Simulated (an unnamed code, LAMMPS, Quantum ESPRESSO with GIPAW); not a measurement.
# NMR parameters of a model of borate glass, B14Mg4O25, part 2 of 3

LAMMPS, the unnamed code and Quantum ESPRESSO with GIPAW; PBE.

So far: A classical quench; DFT relaxation.

**2. DFT relaxation (continued)**

Level of this step: DFT, PBE, plane waves, PAW, scalar-relativistic, relaxation; PAW set soft_1 (unnamed code).

Step by step (22 of 25):

| step | energy less that of the first step (eV) | largest force component (eV/Å) | pressure (GPa) | volume (Å³) |
| --- | --- | --- | --- | --- |
| 1 | 0.0000 | 2.9900 | -7.63 | 508.99 |
| 2 | -2.1711 | 1.4962 | -3.01 | 494.97 |
| 3 | -2.9053 | 0.7569 | 0.95 | 478.56 |
| 4 | -3.3738 | 0.5867 | 0.37 | 475.77 |
| 6 | -3.6850 | 0.7247 | -0.12 | 476.86 |
| 7 | -3.8423 | 0.2341 | 0.17 | 476.32 |
| 8 | -3.8659 | 0.4124 | -0.68 | 477.92 |
| 9 | -3.9580 | 0.3274 | 0.07 | 474.81 |
| 10 | -4.0013 | 0.1889 | 0.02 | 474.18 |
| 11 | -4.0537 | 0.4061 | -0.57 | 471.47 |
| 12 | -4.0860 | 0.6405 | 0.25 | 467.41 |
| 14 | -4.2835 | 0.2840 | -0.08 | 469.51 |
| 15 | -4.3060 | 0.2424 | -0.05 | 471.23 |
| 16 | -4.3241 | 0.1489 | 0.02 | 470.30 |
| 17 | -4.2806 | 0.4314 | -0.04 | 472.11 |
| 18 | -4.3320 | 0.0773 | 0.11 | 470.48 |
| 19 | -4.3320 | 0.0733 | 0.02 | 471.45 |
| 20 | -4.3348 | 0.0457 | -0.03 | 471.32 |
| 22 | -4.3384 | 0.0343 | 0.03 | 470.73 |
| 23 | -4.3394 | 0.0492 | -0.03 | 470.55 |
| 24 | -4.3410 | 0.0370 | 0.00 | 470.22 |
| 25* | -4.3563 | 0.0373 | 0.01 | 470.22 |

Relaxation steps marked * repeat the geometry before them on a plane-wave basis chosen anew for their cell, so energy and pressure can jump there. Other such steps can lie between the rows shown. Relaxation steps 17, 21 were tried and not accepted.

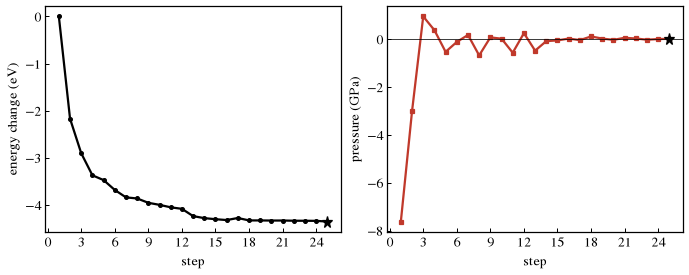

Energy and pressure along the relaxation. Stars mark steps on a basis chosen anew.

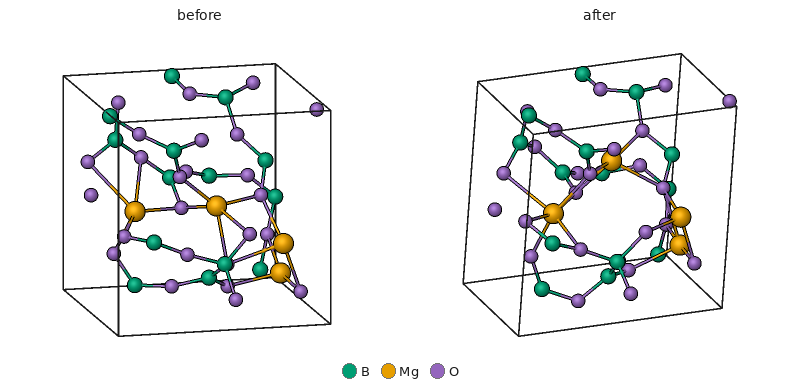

The structure before and after the relaxation, drawn at the same scale. Bonds to atoms that aren't drawn are left out.

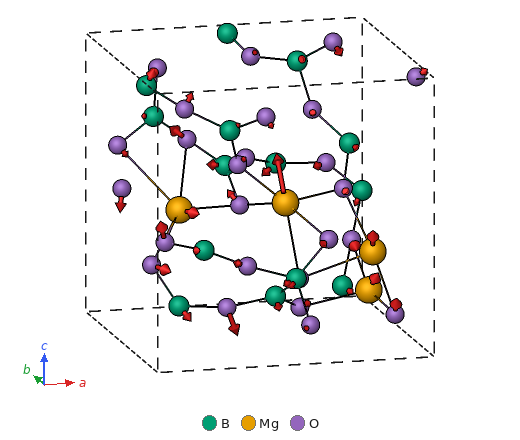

Displacements in the relaxation, scaled, measured against the changing cell; the longest in the cell stands for 1.70 Å. Bonds to atoms that aren't drawn are left out.

| cell as run | before | after | change |
| --- | --- | --- | --- |
| a (Å) | 7.984 | 7.698 | -3.6 % |
| b (Å) | 7.984 | 8.256 | +3.4 % |
| c (Å) | 7.984 | 7.498 | -6.1 % |
| α (°) | 90.00 | 87.57 | -2.7 % |
| β (°) | 90.00 | 80.98 | -10.0 % |
| γ (°) | 90.00 | 89.06 | -1.0 % |
| volume (Å³/atom) | 11.84 | 10.94 | -7.6 % |

The atoms that moved most (Å, as changes of fractional coordinates times the final cell):

| atom | dx | dy | dz | length |
| --- | --- | --- | --- | --- |
| Mg15 | 0.020 | 1.154 | 1.248 | 1.700 |
| O23 | 0.344 | 0.106 | -0.877 | 0.948 |
| O20 | -0.254 | -0.452 | 0.733 | 0.898 |
| O21 | -0.315 | 0.734 | 0.222 | 0.829 |
| Mg18 | -0.120 | -0.484 | 0.653 | 0.821 |
| O31 | 0.378 | -0.708 | -0.076 | 0.806 |
| Mg17 | 0.325 | -0.689 | 0.024 | 0.762 |
| O24 | -0.078 | -0.445 | 0.547 | 0.710 |

**3. Electric field gradients**

Nuclei with spin above ½ feel the field gradient, which sets the width and offset of their lines. It is a ground-state property, so one SCF run gives it.

This step: DFT, PBE, plane waves, PAW, scalar-relativistic, field gradients; PAW set soft_1, on the relaxed atoms.

File input.yaml:

```yaml
crystal:
  lattice:
    - [7.67465799, 0.05906899, 0.59687873]
    - [0.05906899, 8.25413039, 0.16434105]
    - [0.59687873, 0.16434105, 7.47279823]
  atoms:
    - { symbol: B, position: [0.16988417, 0.1175263, 0.40614053] }
    - { symbol: B, position: [0.56381912, 0.47499275, 0.09507492] }
[... 35 atom lines left out ...]
    - { symbol: O, position: [0.93022012, 0.80889966, 0.21355024] }
    - { symbol: O, position: [0.18272372, 0.25352035, 0.93007239] }
    - { symbol: O, position: [0.5579202, 0.05269902, 0.11954529] }
    - { symbol: O, position: [0.57188064, 0.34248264, 0.20394882] }
    - { symbol: O, position: [0.72391748, 0.62265488, 0.75542011] }
    - { symbol: O, position: [0.69589613, 0.59006938, 0.07709427] }
  symmetry: { detect: false }
kpoints:
  mp_grid: { grid: [2, 2, 2] }
scf:
  occupations: { method: fixed }
hamiltonian:
  xc: pbe
  pseudopotentials: { kind: paw, frozen_core: stored, paw: { folder: soft_1 } }
output:
  forces: true
  stress: true
  efg: { quadrupole_moments_barn: { B: 0.04059, Mg: 0.1994, O: -0.02558 } }
  write_density: true
  write_potential: true
  elf: true
  volumetric_format: npy
```

Started as:

```
> dft run input.yaml --threads 4 --pin off --max-ram 14336MiB --backend cpu --events-out ev --progress --plain --runs-dir out
```

Numbers of over 12 decimals in the logs are rounded to 6 here.

What it wrote:

```text
[... set-up, SCF cycles and energies left out ...]
--- PAW observables at the nuclei: V_zz in 10²¹ V/m², potentials from the cell's mean, atoms counted from 1 ---
  atom   1  B  V_zz =    +2.326271   η = 0.4974   by run symmetry: not_imposed   C_q = +2.2831 MHz
            electrostatic potential = -319.362727 V   contact ρ = none
  atom   2  B  V_zz =    +2.458224   η = 0.3523   by run symmetry: not_imposed   C_q = +2.4127 MHz
            electrostatic potential = -318.877777 V   contact ρ = none
  atom   3  B  V_zz =    -0.475543   η = 0.7010   by run symmetry: not_imposed   C_q = -0.4667 MHz
            electrostatic potential = -318.118870 V   contact ρ = none
  atom   4  B  V_zz =    +2.296202   η = 0.4152   by run symmetry: not_imposed   C_q = +2.2536 MHz
            electrostatic potential = -318.762634 V   contact ρ = none
  atom   5  B  V_zz =    +2.909217   η = 0.2299   by run symmetry: not_imposed   C_q = +2.8553 MHz
            electrostatic potential = -318.112186 V   contact ρ = none
  atom   6  B  V_zz =    +2.207070   η = 0.5741   by run symmetry: not_imposed   C_q = +2.1662 MHz
            electrostatic potential = -319.367360 V   contact ρ = none
  atom   7  B  V_zz =    +2.122016   η = 0.7019   by run symmetry: not_imposed   C_q = +2.0827 MHz
            electrostatic potential = -318.985249 V   contact ρ = none
  atom   8  B  V_zz =    +2.743955   η = 0.2141   by run symmetry: not_imposed   C_q = +2.6931 MHz
            electrostatic potential = -318.311823 V   contact ρ = none
  atom   9  B  V_zz =    +2.363871   η = 0.3650   by run symmetry: not_imposed   C_q = +2.3200 MHz
            electrostatic potential = -319.192837 V   contact ρ = none
  atom  10  B  V_zz =    +2.405523   η = 0.2599   by run symmetry: not_imposed   C_q = +2.3609 MHz
            electrostatic potential = -318.572390 V   contact ρ = none
  atom  11  B  V_zz =    -0.658131   η = 0.8398   by run symmetry: not_imposed   C_q = -0.6459 MHz
            electrostatic potential = -318.296848 V   contact ρ = none
  atom  12  B  V_zz =    +2.541039   η = 0.3912   by run symmetry: not_imposed   C_q = +2.4939 MHz
            electrostatic potential = -319.599048 V   contact ρ = none
  atom  13  B  V_zz =    +2.320401   η = 0.3553   by run symmetry: not_imposed   C_q = +2.2774 MHz
            electrostatic potential = -318.714956 V   contact ρ = none
  atom  14  B  V_zz =    +2.247987   η = 0.2094   by run symmetry: not_imposed   C_q = +2.2063 MHz
            electrostatic potential = -319.437220 V   contact ρ = none
  atom  15  Mg V_zz =    -3.492013   η = 0.7885   by run symmetry: not_imposed   C_q = -16.8366 MHz
            electrostatic potential = -1098.849461 V   contact ρ = none
  atom  16  Mg V_zz =    +2.775643   η = 0.3973   by run symmetry: not_imposed   C_q = +13.3827 MHz
            electrostatic potential = -1098.459420 V   contact ρ = none
  atom  17  Mg V_zz =    +2.641300   η = 0.1174   by run symmetry: not_imposed   C_q = +12.7350 MHz
            electrostatic potential = -1099.002980 V   contact ρ = none
  atom  18  Mg V_zz =    -2.198697   η = 0.4208   by run symmetry: not_imposed   C_q = -10.6010 MHz
            electrostatic potential = -1099.242427 V   contact ρ = none
  atom  19  O  V_zz =   +10.909380   η = 0.4317   by run symmetry: not_imposed   C_q = -6.7477 MHz
            electrostatic potential = -617.446040 V   contact ρ = none
  atom  20  O  V_zz =    -4.820963   η = 0.9775   by run symmetry: not_imposed   C_q = +2.9819 MHz
            electrostatic potential = -619.191230 V   contact ρ = none
  atom  21  O  V_zz =    +9.853266   η = 0.5210   by run symmetry: not_imposed   C_q = -6.0945 MHz
            electrostatic potential = -618.072925 V   contact ρ = none
  atom  22  O  V_zz =   +11.588348   η = 0.3060   by run symmetry: not_imposed   C_q = -7.1676 MHz
            electrostatic potential = -617.924217 V   contact ρ = none
  atom  23  O  V_zz =    +9.547929   η = 0.8887   by run symmetry: not_imposed   C_q = -5.9056 MHz
            electrostatic potential = -617.516467 V   contact ρ = none
  atom  24  O  V_zz =    -7.563054   η = 0.9348   by run symmetry: not_imposed   C_q = +4.6779 MHz
            electrostatic potential = -619.119337 V   contact ρ = none
  atom  25  O  V_zz =   +12.173068   η = 0.4489   by run symmetry: not_imposed   C_q = -7.5293 MHz
[...]
atom  26  O  V_zz =   +11.275706   η = 0.1730   by run symmetry: not_imposed   C_q = -6.9743 MHz
[...]
atom  27  O  V_zz =    -7.720856   η = 0.5305   by run symmetry: not_imposed   C_q = +4.7755 MHz
[...]
atom  28  O  V_zz =   +10.504668   η = 0.4883   by run symmetry: not_imposed   C_q = -6.4974 MHz
[...]
atom  29  O  V_zz =   +11.045779   η = 0.2662   by run symmetry: not_imposed   C_q = -6.8321 MHz
[...]
atom  30  O  V_zz =    +8.290882   η = 0.9829   by run symmetry: not_imposed   C_q = -5.1281 MHz
[...]
atom  31  O  V_zz =    +5.808192   η = 0.4578   by run symmetry: not_imposed   C_q = -3.5925 MHz
[...]
atom  32  O  V_zz =    +9.949164   η = 0.9974   by run symmetry: not_imposed   C_q = -6.1538 MHz
[...]
atom  33  O  V_zz =   +12.026785   η = 0.4836   by run symmetry: not_imposed   C_q = -7.4388 MHz
[...]
atom  34  O  V_zz =    -7.785374   η = 0.6011   by run symmetry: not_imposed   C_q = +4.8154 MHz
[...]
atom  35  O  V_zz =   +10.224046   η = 0.5427   by run symmetry: not_imposed   C_q = -6.3238 MHz
[...]
atom  36  O  V_zz =    -6.839482   η = 0.7775   by run symmetry: not_imposed   C_q = +4.2304 MHz
            electrostatic potential = -618.131834 V   contact ρ = none
  atom  37  O  V_zz =   +10.168421   η = 0.8334   by run symmetry: not_imposed   C_q = -6.2894 MHz
            electrostatic potential = -617.687224 V   contact ρ = none
  atom  38  O  V_zz =    -9.049223   η = 0.9256   by run symmetry: not_imposed   C_q = +5.5971 MHz
            electrostatic potential = -617.214561 V   contact ρ = none
  atom  39  O  V_zz =   +10.886586   η = 0.4400   by run symmetry: not_imposed   C_q = -6.7336 MHz
            electrostatic potential = -618.431155 V   contact ρ = none
  atom  40  O  V_zz =   +11.731883   η = 0.3409   by run symmetry: not_imposed   C_q = -7.2564 MHz
            electrostatic potential = -618.741253 V   contact ρ = none
  atom  41  O  V_zz =   +11.120262   η = 0.5196   by run symmetry: not_imposed   C_q = -6.8781 MHz
            electrostatic potential = -618.262269 V   contact ρ = none
  atom  42  O  V_zz =    +9.088840   η = 0.3191   by run symmetry: not_imposed   C_q = -5.6216 MHz
            electrostatic potential = -617.738415 V   contact ρ = none
  atom  43  O  V_zz =    +8.067036   η = 0.5775   by run symmetry: not_imposed   C_q = -4.9896 MHz
            electrostatic potential = -617.884217 V   contact ρ = none
--- Band table (eV; the first three rows and the last of 8) ---
[...]
```

The job ended after 20 s (4 threads of Arm Neoverse V2, shared host; peak memory 1.8 GiB; 79 s of CPU time).

The largest coupling is 16.8 MHz, on Mg15 (Mg[5]).

**4. Ground state in pw.x**

gipaw.x reads the ground state of pw.x, so the SCF is repeated there with files that carry the core reconstruction and a tight threshold. One k-point at (¼, ¼, ¼) stands for the zone, which converges faster than Γ at the same cost.

A patched development version of Quantum ESPRESSO. The PAW files were made with ld1.x from the pslibrary 1.0.0 recipes, with GIPAW reconstruction switched on.

File scf.in:

```
&control
  calculation = 'scf'
  prefix = 'x'
  outdir = './tmp/'
  pseudo_dir = './'
/
&system
  ibrav = 0
  nat = 43
  ntyp = 3
  ecutwfc = 60
  ecutrho = 390
  nbnd = 116
  nosym = .true.
/
&electrons
  conv_thr = 1.0d-09
  mixing_beta = 0.7
  electron_maxstep = 100
/
ATOMIC_SPECIES
  B 10.810 B.pbe-n-kjpaw_psl.1.0.0-gipaw.UPF
  Mg 24.305 Mg.pbe-spnl-kjpaw_psl.1.0.0-gipaw.UPF
  O 15.999 O.pbe-n-kjpaw_psl.1.0.0-gipaw.UPF
CELL_PARAMETERS angstrom
  7.67465799 0.05906899 0.59687873
  0.05906899 8.25413039 0.16434105
  0.59687873 0.16434105 7.47279823
ATOMIC_POSITIONS crystal
  B 0.16988417 0.11752630 0.40614053
  B 0.56381912 0.47499275 0.09507492
  B 0.51403357 0.17196200 0.25243938
  B 0.92650303 0.89291056 0.04444519
  B 0.13154936 0.65644927 0.77006302
  B 0.03133681 0.20316825 1.03648941
  B 0.25655650 0.53485579 0.05864513
  B 0.95649305 0.90135472 0.36223084
  B 0.38200456 0.75338666 0.56209947
  B 0.63963237 0.96834610 0.46623570
  B 0.70946167 0.72235960 0.92275361
  B 0.33324228 0.20951886 0.81517309
  B 0.86177216 0.56286817 0.63454257
  B 0.51400526 0.98525056 0.96992690
  Mg 0.54320415 0.49106975 0.66586492
  Mg 0.93035581 0.54872493 0.17961440
  Mg 0.24894950 0.40903622 0.46614834
  Mg 0.83896165 0.25981690 0.40583546
  O 0.13556804 0.58769426 0.94137326
  O 0.05773386 0.22029411 0.50346730
  O 0.24170398 0.78004145 0.70117398
  O 0.97667905 0.04694072 1.01646751
  O 0.43129709 0.50308753 -0.01601048
  O 0.93640492 0.30413415 0.15229821
  O 0.56089964 0.82753569 0.92970323
  O 0.33075798 0.18289647 0.33614730
  O 0.41060325 0.60380761 0.49726652
  O 0.81245186 0.92268944 0.49267269
  O 0.42850917 0.07236936 0.84851096
  O 0.63135404 0.12504170 0.39610493
  O 0.18681759 0.52206965 0.23357232
  O 0.87555576 0.80567916 0.91178941
  O 0.49423607 0.88029875 0.50950434
  O 0.38773082 0.31096139 0.67038572
  O 0.03723180 0.57751500 0.65153787
  O 0.80624099 0.48125294 0.49755479
  O 0.12010376 0.96324830 0.35885514
  O 0.93022012 0.80889966 0.21355024
  O 0.18272372 0.25352035 0.93007239
  O 0.55792020 0.05269902 0.11954529
  O 0.57188064 0.34248264 0.20394882
  O 0.72391748 0.62265488 0.75542011
  O 0.69589613 0.59006938 0.07709427
K_POINTS crystal
  1
  0.25 0.25 0.25 1
```

Started as:

```
> mpirun -np 4 pw.x -in scf.in > scf.out
```

What it wrote:

```text
bravais-lattice index     =            0
     lattice parameter (alat)  =      14.5472  a.u.
     unit-cell volume          =    3173.2128 (a.u.)^3
     number of atoms/cell      =           43
     number of atomic types    =            3
     number of electrons       =       232.00
     number of Kohn-Sham states=          116
     kinetic-energy cutoff     =      60.0000  Ry
     charge density cutoff     =     390.0000  Ry
     scf convergence threshold =      1.0E-09
     mixing beta               =       0.7000
     number of iterations used =            8  plain     mixing
     Exchange-correlation= SLA-PW-PBX-PBC
                           (   1   4   3   4   0   0   0)
[...]
B                 3.00    10.81000     B ( 1.00)
     Mg               10.00    24.30500     Mg( 1.00)
     O                 6.00    15.99900     O ( 1.00)

     No symmetry found
[...]
number of k points=     1
[...]
Dense  grid:   412681 G-vectors     FFT dimensions: (  96, 100,  90)

     Smooth grid:   199161 G-vectors     FFT dimensions: (  72,  80,  72)

     Check: negative core charge=   -0.000008

     Initial potential from superposition of free atoms

     starting charge     231.9923, renormalised to     232.0000
     Starting wfcs are  176 randomized atomic wfcs

     Self-consistent Calculation

     iteration #  1     ecut=    60.00 Ry     beta= 0.70
     Davidson diagonalization with overlap
     ethr =  1.00E-02,  avg # of iterations =  2.0

     negative rho (up, down):  9.220E-05 0.000E+00

     total energy              =   -1765.92888437 Ry
     estimated scf accuracy    <       9.52001647 Ry

     iteration #  2     ecut=    60.00 Ry     beta= 0.70
     Davidson diagonalization with overlap
     ethr =  4.10E-03,  avg # of iterations = 11.0

     negative rho (up, down):  7.808E-04 0.000E+00

     total energy              =   -1770.46851668 Ry
     estimated scf accuracy    <       2.71993620 Ry

     iteration #  3     ecut=    60.00 Ry     beta= 0.70
     Davidson diagonalization with overlap
     ethr =  1.17E-03,  avg # of iterations =  3.0

     negative rho (up, down):  4.637E-04 0.000E+00

     total energy              =   -1771.01164140 Ry
     estimated scf accuracy    <       0.81437246 Ry

     iteration #  4     ecut=    60.00 Ry     beta= 0.70
     Davidson diagonalization with overlap
     ethr =  3.51E-04,  avg # of iterations =  6.0

     negative rho (up, down):  4.341E-04 0.000E+00

     total energy              =   -1771.49795531 Ry
     estimated scf accuracy    <       0.12606537 Ry

     iteration #  5     ecut=    60.00 Ry     beta= 0.70
     Davidson diagonalization with overlap
     ethr =  5.43E-05,  avg # of iterations =  8.0

     negative rho (up, down):  1.791E-04 0.000E+00

     total energy              =   -1771.52348643 Ry
     estimated scf accuracy    <       0.30156150 Ry

     iteration #  6     ecut=    60.00 Ry     beta= 0.70
     Davidson diagonalization with overlap
     ethr =  5.43E-05,  avg # of iterations =  5.0

     negative rho (up, down):  2.486E-04 0.000E+00

     total energy              =   -1771.52420851 Ry
     estimated scf accuracy    <       0.06719347 Ry

[...]
total energy              =   -1771.57588532 Ry
[...]
iteration # 26     ecut=    60.00 Ry     beta= 0.70
     Davidson diagonalization with overlap
     ethr =  2.32E-11,  avg # of iterations =  1.0

     negative rho (up, down):  4.835E-04 0.000E+00

     total energy              =   -1771.57588530 Ry
     estimated scf accuracy    <       0.00000005 Ry

     iteration # 27     ecut=    60.00 Ry     beta= 0.70
     Davidson diagonalization with overlap
     ethr =  2.12E-11,  avg # of iterations =  2.0

     negative rho (up, down):  4.835E-04 0.000E+00

     total energy              =   -1771.57588530 Ry
     estimated scf accuracy    <          9.7E-09 Ry

     iteration # 28     ecut=    60.00 Ry     beta= 0.70
     Davidson diagonalization with overlap
     ethr =  4.17E-12,  avg # of iterations =  6.0

     negative rho (up, down):  4.835E-04 0.000E+00

     End of self-consistent calculation
     [one-electron energies left out]

!    total energy              =   -1771.57588531 Ry
     total all-electron energy =     -6065.179972 Ry
     estimated scf accuracy    <          5.0E-10 Ry

     The total energy is the sum of the following terms:
     one-electron contribution =   -1001.33497321 Ry
     hartree contribution      =     600.20371027 Ry
     xc contribution           =    -300.85124020 Ry
     ewald contribution        =    -697.43316815 Ry
     one-center paw contrib.   =    -372.16021402 Ry

     convergence has been achieved in  28 iterations
[...]
JOB DONE.
```

(Continued in part 3 of 3.)

[Banner, clock, file and message-heading lines were taken out of the pw.x and gipaw.x logs.]

[Logs are printed without paths, hosts, clocks, repeated set-up lines and the standing remarks that a program may print on its own settings, such as how far it seeks lower states.]

[Hosts, paths, dates, database ids (printed as entryN), source tags and the programs' standing remarks are cut or masked in the printed files.]

[Where a shifted k mesh is named, it is that of the shielding runs; field gradients and relaxations by the unnamed code can have run on the unshifted mesh.]

[This study's Quantum ESPRESSO runs used a patched development version (8.0dev).]
